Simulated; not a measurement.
A series of calculations on TaH2SClF4

### Relaxation

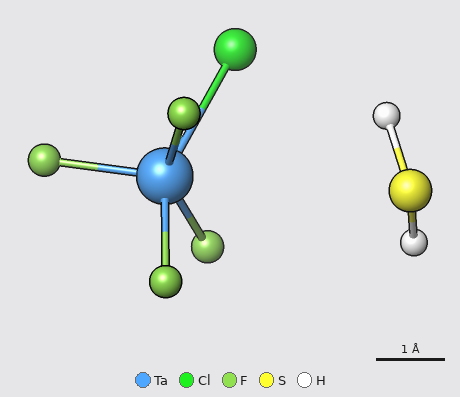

This is the input geometry for a relaxation of TaH$_{2}$SClF$_{4}$. The picture is a ball-and-stick view, seen at a tilt.

The run was meant to prepare an end point of a later path (reaction) calculation, from a guessed geometry; whether the relaxed structure still is that end point isn't judged here.

Method: RKS B3LYP/def2-SVP.

Input file:
```yaml
crystal:
  periodic: [false, false, false]
  atoms:
    - { symbol: Ta, position_ang: [-0.166596, 0.238386, 0.098981] }
    - { symbol: Cl, position_ang: [2.267582, 0.341623, 0.184382] }
    - { symbol: F, position_ang: [-0.137445, 0.581205, 1.944476] }
    - { symbol: F, position_ang: [0.050596, -0.936549, -1.355962] }
    - { symbol: F, position_ang: [-0.627542, 1.852815, -0.672356] }
    - { symbol: F, position_ang: [-1.830278, -0.587401, 0.373131] }
    - { symbol: S, position_ang: [1.171874, -2.927716, 1.435839] }
    - { symbol: H, position_ang: [1.17378, -3.445298, 0.184304] }
    - { symbol: H, position_ang: [2.198729, -2.053866, 1.130606] }
basis:
  gaussian: { orbitals: def2-SVP }
hamiltonian:
  xc: b3lyp
relax:
  f_tol: 0.03
  max_steps: 50
```

Command:
```bash
dft run input.yaml --threads 4 --pin off --max-ram 5120MiB --backend cpu --events-out ev --progress --plain --runs-dir out
```

### Where does the relaxation end?

The atom that moves furthest after the best rigid fit is S7 (0.60 Å). By element the largest moves are S 0.60 Å, H 0.40 Å, F 0.29 Å, Cl 0.28 Å, Ta 0.25 Å. Some distances before and after: Ta1–S7 3.688 → 2.890 Å, Ta1–Cl2 2.438 → 2.360 Å, S7–H9 1.382 → 1.354 Å, Ta1–F5 1.848 → 1.858 Å. New bonds form, among them: Ta1–S7 (3.69 → 2.89 Å). Bond angles that change, for instance: Cl2–Ta1–F6 153.9° → 163.9°, F5–Ta1–F6 103.0° → 97.4°, F3–Ta1–F4 150.7° → 156.0°. The energy falls by 35.6 kJ/mol in 7 geometry steps. Largest force component: 1 eV/Å at the start, 0.025 eV/Å at the end.

History of the run:

```csv
step,"E − E(0), kJ/mol","largest force component, eV/Å"
0,0.00,1.0311
1,-13.26,0.5875
2,-23.86,0.6081
3,-32.57,0.7076
4,-34.81,0.1029
5,-35.37,0.1115
6,-35.54,0.0362
7,-35.60,0.0250
```

Final geometry:

```xyz
9

Ta   -0.0069    0.0560    0.1371
Cl    2.2934    0.5716    0.0187
F     0.0287    0.4332    1.9862
F     0.1944   -1.0079   -1.4153
F    -0.6843    1.6373   -0.5653
F    -1.6607   -0.8171    0.4141
S     0.8345   -2.4582    1.2860
H     0.9357   -3.1336    0.1161
H     2.1659   -2.2181    1.3458
```

After the run, drawn alike:

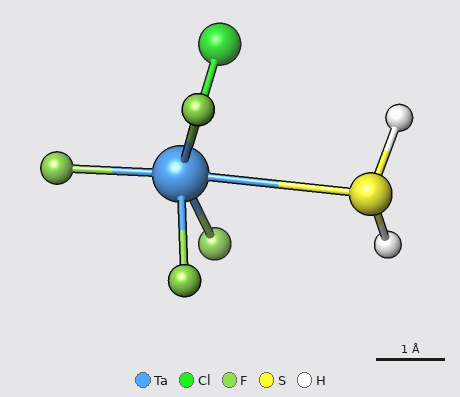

Limits of the set-up: the start holds two separate molecules, 2.6 Å apart at their closest, whose relative position is a soft coordinate and is computed without a dispersion correction.

### Relaxation

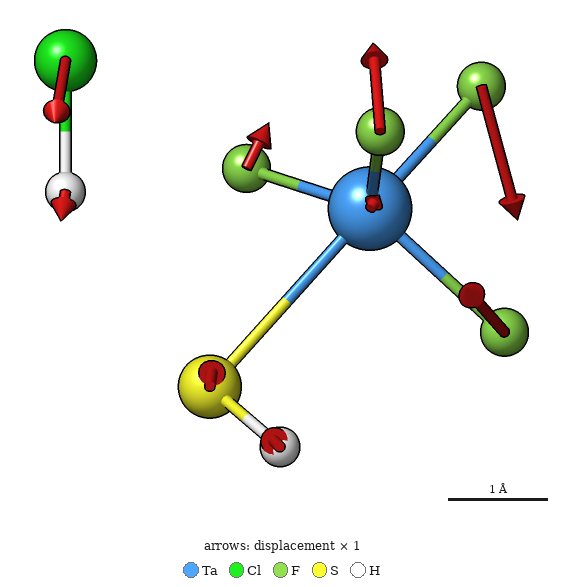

This is a relaxation of TaH2SClF4. The starting structure is drawn; red arrows show the displacements, at their true length. The two geometries are superimposed by the best rigid fit.

Style: ball-and-stick. Shown at a tilt.

The run was meant to prepare an end point of a later path (reaction) calculation, from a guessed geometry; whether the relaxed structure still is that end point isn't judged here.

These are results of RKS B3LYP/def2-SVP, not measurements. Settings: no spin polarisation; force threshold 0.03 eV/Å; at most 50 steps.

**What did the optimiser do to the structure, and how much energy did it gain?**

The largest moves after the best rigid fit, 1.49 Å, are those of F atoms. Largest moves by element: F 1.49 Å, Cl 1.26 Å, S 0.62 Å, H 0.58 Å, Ta 0.22 Å. Some distances before and after: S–Ta 2.489 → 2.416 Å, Cl–H 1.337 → 1.297 Å, F–Ta 1.894 → 1.864 Å, F–Ta 1.862 → 1.890 Å. Bond angles that change, for instance: F–Ta–S 164.4° → 116.2°, F–Ta–F 127.0° → 169.8°, F–Ta–F 125.8° → 92.3°. After 27 accepted moves (29 points after the start) the energy has fallen by 0.310 eV. Largest force component: 0.89 eV/Å at the start, 0.021 eV/Å at the end. The line search rejected the trial steps at points 1, 6 of the run, counted from 0. The forces were under the threshold at step 8 (counted from 0), but the run went on from there. Cost: 76 s on 4 threads of Arm Neoverse V2 (shared host), peak memory 0.38 GiB.

Limits of the set-up: the start holds two separate molecules, 2.6 Å apart at their closest, whose relative position is a soft coordinate and is computed without a dispersion correction.

### Path

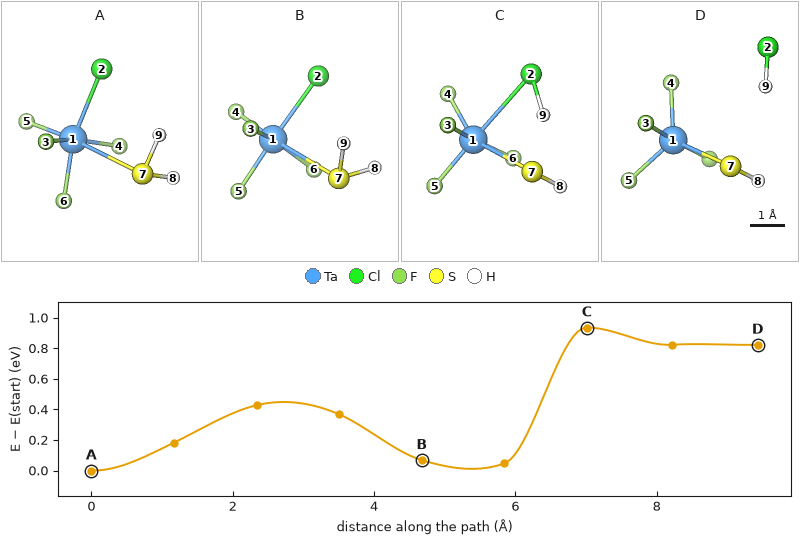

A nudged-elastic-band calculation for TaH2SClF4. Images are numbered from 0 (start) to 8 (end). Frames A to D are images 0, 4, 6, 8. Style: ball-and-stick. Shown at a tilt.

Computed with RKS B3LYP/def2-SVP. Set-up: 7 movable images; climbing image; force threshold 0.03 eV/Å; iteration limit 60; starting path through a guess of the saddle point.

Q: Describe the mechanism and the energy profile.

A: Forward barrier 0.94 eV, backward barrier 0.11 eV, with image 6 at the top; the reaction energy is +0.82 eV. The path has more than one stage, and so few images may leave a stage unresolved. Breaking: S7–H9 (1.35 → 1.78 at the top → 2.65 Å), Ta1–Cl2 (2.36 → 2.71 at the top → 4.19 Å). Forming: Cl2–H9 (3.09 → 1.48 at the top → 1.30 Å). The band converged in 22 iterations. The largest component of the band force went from 5.6 to 0.03 eV/Å. The climbing image converged on the top of the path. Its vibrational analysis gives one imaginary mode (394i cm⁻¹), as a transition state must have.

The run took 6.5 min on 4 threads of Arm Neoverse V2, with other jobs on the host, peak memory 0.39 GiB.
